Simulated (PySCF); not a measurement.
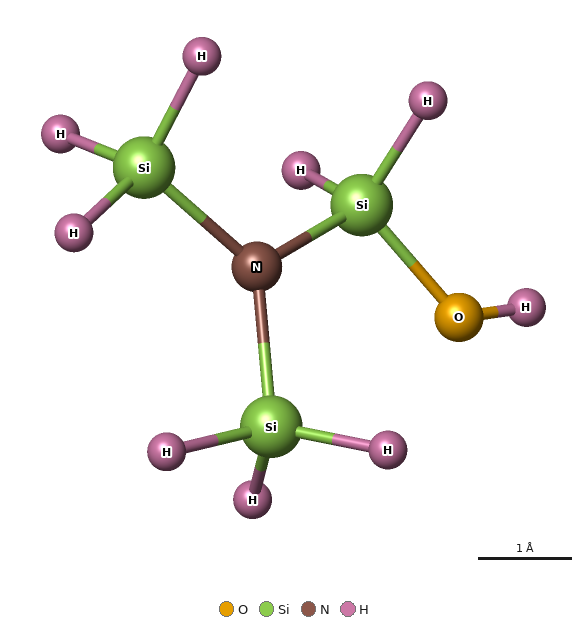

The input geometry (ball-and-stick view, seen at a tilt). Bond lengths as drawn: H–O 0.92 Å, H–Si 1.44 to 1.50 Å, N–Si 1.72 to 1.76 Å and O–Si 1.63 Å.

Run report: Si₃NH₉O, geometry relaxation (part 1 of 2)

- system: Si₃NH₉O, SMILES O[SiH2]N([SiH3])[SiH3]
- method: PBE0-D3(BJ)/def2-SVP geometry optimisation, gas phase (PySCF 2.14.0)

Input
```
{"job": {"xc": "PBE0", "basis": "def2-SVP", "d3": "d3bj", "grid": 1, "shake": 0.01, "kind": "geom"}, "charge": 0, "multiplicity": 1}
O      2.305260    -0.137660    -0.497770
Si     1.015210    -1.063540    -0.124690
N     -0.311270     0.056930     0.011280
Si     0.101170     1.769690    -0.078370
Si    -1.857420    -0.629040     0.337780
H      3.135720    -0.496000    -0.663280
H      1.284330    -1.746520     1.147600
H      0.775830    -2.016420    -1.198430
H      1.005280     2.143890     1.005270
H      0.614110     2.073490    -1.385380
H     -1.216450     2.455240     0.130910
H     -1.848590    -1.226960     1.691280
H     -2.155940    -1.653690    -0.655270
H     -2.854390     0.455500     0.271310
```

The first line tells a small driver script what to run in PySCF; the rest is the geometry in Å.

Hardware: 1 CPU thread, shared host.

Launched with:
```bash
OMP_NUM_THREADS=1 python <driver script> task.json out
```

What the program printed
```
step   0  E = -1003.06561318  max force = 0.043463
step   1  E = -1003.07333362  max force = 0.011815
step   2  E = -1003.07383864  max force = 0.002693
step   3  E = -1003.07388320  max force = 0.000725
step   4  E = -1003.07390824  max force = 0.000934
step   5  E = -1003.07397016  max force = 0.001844
step   6  E = -1003.07408628  max force = 0.002593
step   7  E = -1003.07401998  max force = 0.008370
step   8  E = -1003.07436817  max force = 0.004079
step   9  E = -1003.07452625  max force = 0.003884
step  10  E = -1003.07475344  max force = 0.002597
step  11  E = -1003.07515517  max force = 0.003259
step  12  E = -1003.07529746  max force = 0.002586
step  13  E = -1003.07552455  max force = 0.001184
step  14  E = -1003.07555504  max force = 0.000601
step  15  E = -1003.07557718  max force = 0.000451
step  16  E = -1003.07559355  max force = 0.000492
step  17  E = -1003.07560489  max force = 0.000698
step  18  E = -1003.07561868  max force = 0.000841
step  19  E = -1003.07562593  max force = 0.000826
step  20  E = -1003.07565704  max force = 0.001034
step  21  E = -1003.07573329  max force = 0.000995
step  22  E = -1003.07580027  max force = 0.001064
step  23  E = -1003.07596744  max force = 0.001671
step  24  E = -1003.07619666  max force = 0.002431
step  25  E = -1003.07635563  max force = 0.001802
step  26  E = -1003.07645878  max force = 0.001280
step  27  E = -1003.07649283  max force = 0.000763
step  28  E = -1003.07651284  max force = 0.000602
step  29  E = -1003.07653101  max force = 0.000365
step  30  E = -1003.07653854  max force = 0.000308
optimisation converged
```

Trajectory as extended XYZ (Å, eV, eV/Å), 31 frames, from step=0 to step=30
```
14
Properties=species:S:1:pos:R:3:forces:R:3 step=0 energy=-27294.80560
O     2.3053   -0.1377   -0.4978   -1.4192   1.7202   0.1682
Si    1.0152   -1.0635   -0.1247   -0.4519   0.2240   0.2411
N    -0.3113    0.0569    0.0113    1.0244  -0.0210  -0.1587
Si    0.1012    1.7697   -0.0784   -1.2877  -0.6338   0.5715
Si   -1.8574   -0.6290    0.3378   -0.1571   0.5756   0.3707
H     3.1357   -0.4960   -0.6633    2.2350  -0.9351  -0.4306
H     1.2843   -1.7465    1.1476   -0.0640  -0.4103   0.4211
H     0.7758   -2.0164   -1.1984   -0.2272  -0.6637  -0.4486
H     1.0053    2.1439    1.0053    0.4624   0.2691   0.3483
H     0.6141    2.0735   -1.3854    0.4846   0.4263  -0.9076
H    -1.2165    2.4552    0.1309    0.1364   0.1426  -0.0397
H    -1.8486   -1.2270    1.6913   -0.1769  -0.2534   0.2703
H    -2.1559   -1.6537   -0.6553   -0.2245  -0.5963  -0.4205
H    -2.8544    0.4555    0.2713   -0.3343   0.1558   0.0145
14
Properties=species:S:1:pos:R:3:forces:R:3 step=1 energy=-27295.01569
O     2.2841   -0.2288   -0.5402    0.5898  -0.1764  -0.1287
Si    0.9971   -1.2098   -0.1679   -0.0047  -0.1478   0.0271
N    -0.3166   -0.0795    0.0092   -0.1489   0.0504   0.0021
Si    0.0223    1.6464   -0.1128    0.2710   0.1662  -0.1042
Si   -1.9203   -0.6986    0.3589   -0.1104  -0.2375  -0.0347
H     3.1654   -0.5969   -0.7199   -0.6076   0.1964   0.1362
H     1.2220   -1.9829    1.0952    0.0255   0.0581   0.0064
H     0.7205   -2.2205   -1.2391   -0.0063   0.0908  -0.0231
H     0.9940    2.0932    0.9320   -0.0443  -0.0159  -0.0115
H     0.5672    2.0355   -1.4547   -0.0783  -0.0799   0.1008
H    -1.2569    2.3895    0.0935   -0.0523  -0.0928   0.0267
H    -1.9955   -1.3445    1.7094    0.0501   0.0599   0.0005
H    -2.2781   -1.7694   -0.6322    0.0251   0.0820   0.0323
H    -2.9413    0.3868    0.2975    0.0911   0.0467  -0.0299
14
Properties=species:S:1:pos:R:3:forces:R:3 step=2 energy=-27295.02943
O     2.2826   -0.2245   -0.5320    0.1385   0.0060  -0.0366
Si    0.9977   -1.2117   -0.1691   -0.0583  -0.0637   0.0221
N    -0.3178   -0.0847    0.0095   -0.0107  -0.0362  -0.0012
Si    0.0293    1.6394   -0.1127    0.0517   0.0699  -0.0184
Si   -1.9219   -0.7003    0.3576   -0.0409  -0.0426   0.0045
H     3.1522   -0.5957   -0.7075   -0.0969   0.0238   0.0294
H     1.2288   -1.9848    1.0915    0.0161   0.0143   0.0026
H     0.7225   -2.2024   -1.2559    0.0040   0.0224  -0.0187
H     0.9976    2.0921    0.9294   -0.0090  -0.0050  -0.0020
H     0.5528    2.0202   -1.4576   -0.0127  -0.0168   0.0088
H    -1.2663    2.3503    0.1057   -0.0073  -0.0058   0.0126
H    -1.9941   -1.3215    1.7181    0.0101   0.0131   0.0039
H    -2.2877   -1.7667   -0.6281    0.0099   0.0109   0.0044
H    -2.9116    0.4106    0.2799    0.0053   0.0097  -0.0115
14
Properties=species:S:1:pos:R:3:forces:R:3 step=3 energy=-27295.03064
O     2.2830   -0.2224   -0.5255   -0.0072   0.0373  -0.0100
Si    0.9958   -1.2122   -0.1716   -0.0340  -0.0213   0.0074
N    -0.3206   -0.0867    0.0098    0.0173  -0.0201  -0.0010
Si    0.0324    1.6381   -0.1135   -0.0033   0.0121   0.0061
Si   -1.9257   -0.7008    0.3591    0.0008   0.0104   0.0082
H     3.1498   -0.5960   -0.6966    0.0265  -0.0192   0.0033
H     1.2306   -1.9892    1.0856    0.0014  -0.0018  -0.0009
H     0.7250   -2.1919   -1.2691    0.0029   0.0050  -0.0069
H     1.0069    2.0876    0.9233   -0.0010  -0.0008  -0.0002
H     0.5455    2.0137   -1.4623   -0.0016  -0.0004  -0.0069
H    -1.2622    2.3481    0.1160    0.0029   0.0025   0.0045
H    -1.9972   -1.3090    1.7253   -0.0036   0.0047   0.0021
H    -2.2884   -1.7723   -0.6207    0.0033  -0.0059   0.0002
H    -2.9111    0.4133    0.2692   -0.0041  -0.0025  -0.0060
14
Properties=species:S:1:pos:R:3:forces:R:3 step=4 energy=-27295.03132
O     2.2852   -0.2243   -0.5205   -0.0480   0.0277  -0.0025
Si    0.9939   -1.2140   -0.1755   -0.0001   0.0118  -0.0071
N    -0.3201   -0.0869    0.0099    0.0128  -0.0014   0.0019
Si    0.0330    1.6390   -0.1134   -0.0154  -0.0212   0.0146
Si   -1.9256   -0.6992    0.3612    0.0115   0.0220   0.0068
H     3.1508   -0.6020   -0.6865    0.0466  -0.0227  -0.0019
H     1.2274   -1.9981    1.0775   -0.0071  -0.0090  -0.0028
H     0.7250   -2.1837   -1.2822    0.0009  -0.0028   0.0004
H     1.0140    2.0869    0.9174    0.0037   0.0007  -0.0007
H     0.5350    2.0144   -1.4662    0.0031   0.0045  -0.0079
H    -1.2603    2.3477    0.1279    0.0047   0.0042  -0.0006
H    -2.0000   -1.2932    1.7333   -0.0082   0.0028   0.0020
H    -2.2830   -1.7799   -0.6102    0.0017  -0.0106   0.0016
H    -2.9113    0.4135    0.2563   -0.0061  -0.0061  -0.0038
14
Properties=species:S:1:pos:R:3:forces:R:3 step=5 energy=-27295.03301
O     2.2872   -0.2233   -0.5084   -0.0948  -0.0212   0.0080
Si    0.9882   -1.2164   -0.1894    0.0579   0.0522  -0.0339
N    -0.3211   -0.0883    0.0111   -0.0050   0.0344   0.0067
Si    0.0382    1.6379   -0.1119   -0.0320  -0.0582   0.0281
Si   -1.9279   -0.6946    0.3694    0.0377   0.0321   0.0001
H     3.1518   -0.6097   -0.6603    0.0524  -0.0102  -0.0067
H     1.2160   -2.0246    1.0492   -0.0161  -0.0186  -0.0064
H     0.7255   -2.1583   -1.3212   -0.0003  -0.0163   0.0118
H     1.0407    2.0770    0.9009    0.0074   0.0055  -0.0013
H     0.5117    2.0119   -1.4754    0.0081   0.0135  -0.0036
H    -1.2466    2.3506    0.1613    0.0005   0.0047  -0.0100
H    -2.0150   -1.2417    1.7599   -0.0128   0.0034   0.0025
H    -2.2666   -1.8086   -0.5706    0.0025  -0.0144   0.0064
H    -2.9180    0.4085    0.2144   -0.0056  -0.0068  -0.0017
14
Properties=species:S:1:pos:R:3:forces:R:3 step=6 energy=-27295.03617
O     2.2944   -0.2341   -0.4928   -0.1255  -0.0991   0.0191
Si    0.9779   -1.2237   -0.2200    0.1333   0.1216  -0.0680
N    -0.3170   -0.0871    0.0130   -0.0255   0.0782   0.0087
Si    0.0429    1.6408   -0.1048   -0.0413  -0.1073   0.0444
Si   -1.9244   -0.6829    0.3858    0.0451   0.0276  -0.0040
H     3.1556   -0.6388   -0.6190    0.0360   0.0201  -0.0105
H     1.1880   -2.0808    0.9886   -0.0252  -0.0227  -0.0083
H     0.7200   -2.1137   -1.3938   -0.0084  -0.0297   0.0232
H     1.0792    2.0696    0.8767    0.0143   0.0077  -0.0020
H     0.4651    2.0230   -1.4833    0.0186   0.0183   0.0039
H    -1.2300    2.3521    0.2235   -0.0033   0.0028  -0.0215
H    -2.0407   -1.1284    1.8097   -0.0163   0.0087   0.0040
H    -2.2214   -1.8664   -0.4809    0.0052  -0.0161   0.0138
H    -2.9254    0.3907    0.1260   -0.0070  -0.0100  -0.0027
14
Properties=species:S:1:pos:R:3:forces:R:3 step=7 energy=-27295.03436
O     2.3220   -0.3026   -0.4357   -0.2171  -0.4304   0.0601
Si    0.9292   -1.2424   -0.3565    0.3973   0.3185  -0.1097
N    -0.2989   -0.0780    0.0183   -0.0721   0.2357   0.0947
Si    0.0671    1.6545   -0.0699   -0.1012  -0.2570   0.0783
Si   -1.9046   -0.6314    0.4539    0.0866  -0.0193  -0.0773
H     3.1484   -0.7966   -0.4567   -0.0089   0.1528  -0.0361
H     1.0469   -2.2932    0.7031   -0.0357  -0.0040  -0.0280
H     0.6959   -1.8989   -1.6788   -0.0507  -0.0866   0.0403
H     1.2285    2.0395    0.7746    0.0453   0.0130  -0.0120
H     0.2802    2.0801   -1.4854    0.0458   0.0428   0.0300
H    -1.1383    2.3526    0.4757   -0.0463  -0.0050  -0.0557
H    -2.1681   -0.5956    1.9256    0.0224   0.0447  -0.0080
H    -2.0048   -2.0559    0.0022   -0.0293   0.0061   0.0144
H    -2.9393    0.1881   -0.2416   -0.0360  -0.0114   0.0092
14
Properties=species:S:1:pos:R:3:forces:R:3 step=8 energy=-27295.04384
O     2.3138   -0.2763   -0.4731   -0.1235  -0.2097   0.0338
Si    0.9566   -1.2370   -0.2865    0.2075   0.1878  -0.0960
N    -0.3033   -0.0796    0.0154   -0.0400   0.1156   0.0001
Si    0.0498    1.6507   -0.0828   -0.0324  -0.1394   0.0502
Si   -1.9103   -0.6544    0.4162    0.0287  -0.0045   0.0024
H     3.1635   -0.7197   -0.5528   -0.0255   0.0791  -0.0155
H     1.1195   -2.1890    0.8563   -0.0269  -0.0171  -0.0023
H     0.6973   -2.0264   -1.5298   -0.0221  -0.0357   0.0296
H     1.1411    2.0629    0.8429    0.0205   0.0058  -0.0033
H     0.3827    2.0619   -1.4786    0.0311   0.0172   0.0165
H    -1.2029    2.3500    0.3399   -0.0088  -0.0036  -0.0296
H    -2.0908   -0.8686    1.8856   -0.0154   0.0200   0.0035
H    -2.1168   -1.9724   -0.2638    0.0084  -0.0030   0.0160
H    -2.9361    0.3182   -0.0599   -0.0015  -0.0124  -0.0053
14
Properties=species:S:1:pos:R:3:forces:R:3 step=9 energy=-27295.04814
O     2.3189   -0.2979   -0.4721   -0.1045  -0.1997   0.0326
Si    0.9479   -1.2419   -0.3101    0.1911   0.1641  -0.0849
N    -0.2978   -0.0758    0.0155   -0.0415   0.0996  -0.0055
Si    0.0547    1.6533   -0.0720   -0.0166  -0.1150   0.0436
Si   -1.9051   -0.6419    0.4250    0.0163  -0.0151   0.0083
H     3.1647   -0.7510   -0.5407   -0.0361   0.0828  -0.0177
H     1.0918   -2.2222    0.8112   -0.0215  -0.0117  -0.0003
H     0.6819   -2.0014   -1.5705   -0.0212  -0.0306   0.0252
H     1.1591    2.0582    0.8412    0.0165   0.0052  -0.0015
H     0.3691    2.0783   -1.4684    0.0298   0.0131   0.0171
H    -1.1934    2.3478    0.3726   -0.0080  -0.0043  -0.0271
H    -2.1094   -0.7678    1.9014   -0.0122   0.0201   0.0021
H    -2.0804   -2.0009   -0.1791    0.0086   0.0004   0.0157
H    -2.9379    0.2834   -0.1252   -0.0007  -0.0090  -0.0077
14
Properties=species:S:1:pos:R:3:forces:R:3 step=10 energy=-27295.05432
O     2.3214   -0.4307   -0.4879    0.0860  -0.0040   0.0074
Si    0.8870   -1.2691   -0.4408    0.0054  -0.0726  -0.0002
N    -0.2722   -0.0591    0.0139   -0.0789  -0.0461   0.0476
Si    0.1060    1.6536   -0.0080    0.0819   0.1336  -0.0182
Si   -1.8829   -0.5639    0.4746   -0.0771  -0.1104  -0.0176
H     3.1479   -0.9203   -0.5109   -0.0395   0.0428  -0.0297
H     0.9212   -2.3822    0.5594    0.0294   0.0341   0.0079
H     0.5767   -1.8691   -1.7751   -0.0072   0.0049  -0.0080
H     1.2626    2.0046    0.8634   -0.0150  -0.0019   0.0228
H     0.3702    2.1570   -1.3905    0.0084  -0.0197   0.0144
H    -1.1200    2.3355    0.5177    0.0088   0.0002  -0.0183
H    -2.2454   -0.1401    1.8608    0.0474   0.0194   0.0010
H    -1.8825   -2.0599    0.4084   -0.0550   0.0154  -0.0021
H    -2.9259   -0.0359   -0.4562    0.0054   0.0043  -0.0070
14
Properties=species:S:1:pos:R:3:forces:R:3 step=11 energy=-27295.06525
O     2.2965   -0.3508   -0.5202    0.1091   0.0733  -0.0036
Si    0.9167   -1.2591   -0.3691   -0.1676  -0.1376   0.0089
N    -0.2940   -0.0736    0.0196   -0.0179  -0.0892  -0.0513
Si    0.0997    1.6374   -0.0227    0.0824   0.1212   0.0048
Si   -1.9092   -0.6012    0.4443   -0.0099   0.0115   0.0292
H     3.1512   -0.7798   -0.6041   -0.0170   0.0034  -0.0163
H     1.0340   -2.2858    0.7138    0.0331   0.0178   0.0092
H     0.5970   -1.9806   -1.6396    0.0141   0.0098  -0.0078
H     1.1961    1.9982    0.9217   -0.0357   0.0071   0.0231
H     0.4742    2.1024   -1.3920   -0.0056  -0.0249   0.0031
H    -1.1495    2.3498    0.3914   -0.0051   0.0003   0.0092
H    -2.1863   -0.4446    1.9051   -0.0046   0.0012   0.0005
H    -2.0161   -2.0523    0.0928    0.0205   0.0031   0.0098
H    -2.9464    0.1603   -0.3122    0.0042   0.0030  -0.0188
14
Properties=species:S:1:pos:R:3:forces:R:3 step=12 energy=-27295.06913
O     2.2891   -0.3601   -0.5406    0.0876   0.0718   0.0064
Si    0.9085   -1.2672   -0.3785   -0.1330  -0.0860  -0.0079
N    -0.2926   -0.0754    0.0220    0.0010  -0.0670  -0.0366
Si    0.1106    1.6358   -0.0091    0.0622   0.0679  -0.0061
Si   -1.9108   -0.5914    0.4480   -0.0102   0.0187   0.0167
H     3.1441   -0.7863   -0.6331   -0.0171  -0.0057  -0.0144
H     1.0355   -2.2975    0.6996    0.0265   0.0187   0.0109
H     0.5791   -1.9820   -1.6505    0.0033   0.0031  -0.0001
H     1.1930    1.9917    0.9527   -0.0251   0.0017   0.0218
H     0.5031    2.1023   -1.3724   -0.0044  -0.0197   0.0058
H    -1.1425    2.3501    0.3915   -0.0030  -0.0028   0.0071
H    -2.2084   -0.3707    1.8964   -0.0026   0.0021  -0.0002
H    -2.0016   -2.0569    0.1592    0.0129  -0.0019   0.0070
H    -2.9430    0.1279   -0.3563    0.0022  -0.0006  -0.0105
14
Properties=species:S:1:pos:R:3:forces:R:3 step=13 energy=-27295.07531
O     2.2470   -0.3752   -0.6295    0.0225   0.0609   0.0164
Si    0.8788   -1.2930   -0.4052   -0.0185   0.0066  -0.0202
N    -0.2936   -0.0860    0.0285    0.0188  -0.0029   0.0001
Si    0.1607    1.6161    0.0382   -0.0150  -0.0053  -0.0186
Si   -1.9246   -0.5535    0.4561   -0.0064  -0.0011  -0.0139
H     3.1052   -0.7807   -0.7664    0.0022  -0.0443  -0.0060
H     1.0629   -2.3104    0.6756    0.0091   0.0044   0.0100
H     0.5040   -2.0159   -1.6597   -0.0142  -0.0074   0.0132
H     1.1713    1.9434    1.0851    0.0051  -0.0088   0.0057
H     0.6530    2.0796   -1.2908   -0.0054   0.0059   0.0050
H    -1.1050    2.3503    0.3604    0.0099   0.0065   0.0031
H    -2.2831   -0.1227    1.8415    0.0069  -0.0009  -0.0012
H    -1.9777   -2.0470    0.3817   -0.0169  -0.0091   0.0020
H    -2.9347    0.0155   -0.4869    0.0019  -0.0046   0.0046
14
Properties=species:S:1:pos:R:3:forces:R:3 step=14 energy=-27295.07613
O     2.2537   -0.3731   -0.6257   -0.0043   0.0309   0.0091
Si    0.8832   -1.2892   -0.3982    0.0093   0.0103  -0.0074
N    -0.2935   -0.0838    0.0261    0.0086   0.0125  -0.0099
Si    0.1542    1.6208    0.0322   -0.0110  -0.0216   0.0052
Si   -1.9235   -0.5586    0.4518   -0.0026   0.0017  -0.0075
H     3.1074   -0.7896   -0.7608   -0.0019  -0.0272  -0.0042
H     1.0691   -2.2976    0.6912    0.0057   0.0019   0.0048
H     0.5094   -2.0225   -1.6467   -0.0097  -0.0071   0.0078
H     1.1699    1.9483    1.0742    0.0070  -0.0051  -0.0003
H     0.6371    2.0863   -1.2994   -0.0008   0.0023   0.0006
H    -1.1095    2.3537    0.3635    0.0024   0.0007  -0.0003
H    -2.2716   -0.1636    1.8503    0.0016   0.0026   0.0004
H    -1.9862   -2.0499    0.3407   -0.0033   0.0001   0.0006
H    -2.9357    0.0392   -0.4703   -0.0011  -0.0021   0.0012
14
Properties=species:S:1:pos:R:3:forces:R:3 step=15 energy=-27295.07674
O     2.2531   -0.3756   -0.6395   -0.0171   0.0021  -0.0023
Si    0.8831   -1.2891   -0.3931    0.0225   0.0042   0.0091
N    -0.2937   -0.0818    0.0235   -0.0049   0.0167  -0.0149
Si    0.1566    1.6219    0.0338   -0.0054  -0.0168   0.0232
Si   -1.9248   -0.5554    0.4469   -0.0012  -0.0001  -0.0031
H     3.1003   -0.8039   -0.7804   -0.0008  -0.0085  -0.0008
H     1.0810   -2.2822    0.7085    0.0017   0.0000  -0.0004
H     0.4991   -2.0403   -1.6276   -0.0043  -0.0052   0.0017
H     1.1694    1.9412    1.0815    0.0081  -0.0005  -0.0076
H     0.6449    2.0908   -1.2942    0.0011   0.0012  -0.0037
H    -1.1052    2.3581    0.3641   -0.0011  -0.0025  -0.0013
H    -2.2715   -0.1632    1.8465   -0.0018   0.0036   0.0008
H    -1.9927   -2.0464    0.3329    0.0045   0.0042  -0.0003
H    -2.9356    0.0462   -0.4740   -0.0012   0.0016  -0.0005
```

The PBE0-D3(BJ)/def2-SVP geometry optimisation behind this (14 atoms in its input) took 4.2 min on one thread of Intel Xeon Platinum 8259CL, with a peak memory of 0.51 GiB. The machine was shared, so the time is rough.
